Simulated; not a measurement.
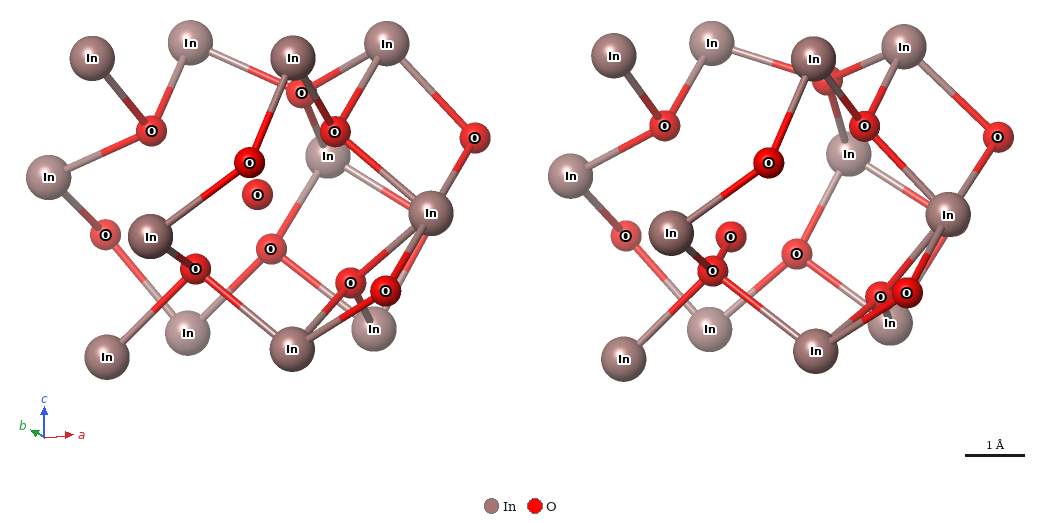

Two geometries of a defect cell of composition In$_{31}$O$_{49}$ (cell charge −2), drawn at one scale. One is the start of a relaxation, the other its converged end. The picture is a ball-and-stick view of the atoms within 4.2 Å of the atom that moves most (axes of the cell of the calculation (origin shifted)), seen slightly off an axis.

All numbers below come from DFT, PBEsol, PAW, plane waves. (plane-wave cutoff 420 eV; k-point mesh 1 × 1 × 1; mesh shifted by (0.25, 0.25, 0.25); collinear spin; atoms relaxed in a fixed cell; force threshold 0.03 eV/Å; at most 80 steps)

**Which geometry has the lower energy?**

The right one is the relaxed one. After 14 geometry steps the energy has fallen by 3.639 eV per cell of the calculation. The largest force component goes from 2.2 to 0.025 eV/Å. The largest move is that of an O atom, 1.07 Å roughly along [−1 0 −1]. Largest moves by element: O 1.07 Å, In 0.13 Å. The cell stays as it was. Among the contacts that change: O–O 2.127 → 1.379 Å, In–O 2.192 → 2.040 Å, In–O 2.260 → 2.111 Å, In–O 2.212 → 2.081 Å. New bonds form, among them: O–O (2.13 → 1.38 Å). Bond angles that change, for instance: In–O–In 125.6° → 138.3°, In–O–In 126.0° → 135.5°, In–O–In 100.3° → 106.7°. The program noted that the starting moments weren't kept.

Limits of the set-up: the cell is charged, on a uniform background, and energies carry no finite-size correction.

The run behind this (80 atoms in its input, 3 SCF iterations) took 19 s of wall time on one NVIDIA GB200 GPU, with 8 threads of Arm Neoverse V2. The command was `dft run in.yaml --threads 8 --pin off --max-ram 118750MiB --runs-dir r --events-out ev --progress --plain --backend cuda --devices 0, --max-vram 170GiB`. The host was shared with other jobs. The program was a development build.
